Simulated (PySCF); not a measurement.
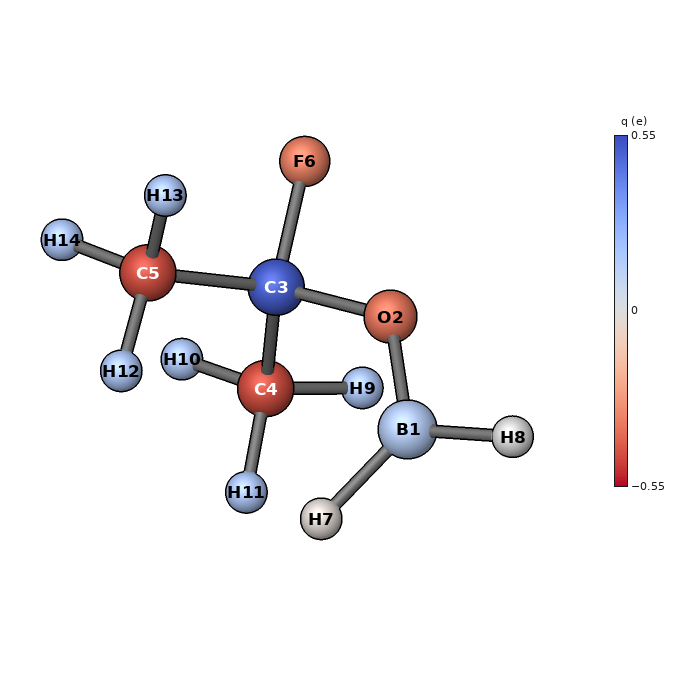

Atoms are coloured by their IAO charges. The computed structure is the end point of a PBE0-D3(BJ)/def2-SVP optimisation. No frequency run is at hand to confirm it as a minimum. Level of theory: PBE0/pcSseg-1 in acetonitrile (IEF-PCM) (PySCF 2.14.0).

Which atom carries the highest charge (most positive or least negative)?

C3 (0.50 e).

And the lowest?

C4, C5 (−0.44 e).

Give the IAO charges atom by atom.

| atom | value (e) |
| --- | --- |
| B1 | 0.14 |
| O2 | −0.36 |
| C3 | 0.50 |
| C4 | −0.44 |
| C5 | −0.44 |
| F6 | −0.33 |
| H7 | −0.02 |
| H8 | 0.00 |
| H9 | 0.16 |
| H10 | 0.16 |
| H11 | 0.16 |
| H12 | 0.16 |
| H13 | 0.16 |
| H14 | 0.16 |

Time and hardware: the PBE0/pcSseg-1 NMR shielding run behind this (14 atoms in its input) took 41 s of wall time on one thread (processor not recorded).
